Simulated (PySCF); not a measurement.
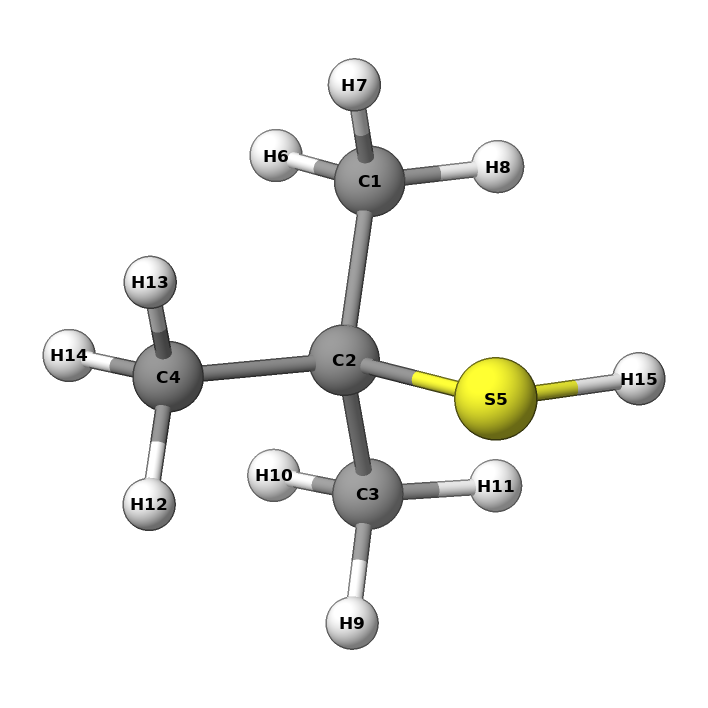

Computed geometry: PBE0-D3(BJ)/def2-SVP optimisation. No frequency run is at hand to confirm it as a minimum. Method: TDDFT ωB97X-D/def2-SVPD, vertical, gas phase, core orbitals frozen in the response (PySCF 2.14.0), and the same with a continuum solvent (IEF-PCM, Bondi radii x 1.2, gas-phase geometry).

How do dipole (D), HOMO–LUMO gap (eV), lowest singlet (eV) change in chloroform (ε = 4.7), dichloromethane (ε = 8.9)?

| medium | dipole (D) | HOMO–LUMO gap (eV) | lowest singlet (eV) |
| --- | --- | --- | --- |
| gas phase | 1.82 | 10.52 | 5.52 |
| chloroform | 2.34 | 10.74 | 5.64 |
| dichloromethane | 2.46 | 10.78 | 5.67 |

Timing: 3 timed runs behind this (TDDFT wB97X-D/def2-SVPD; inputs of 15 atoms) took 22 to 25 s of wall time each, on one thread (processor not recorded).
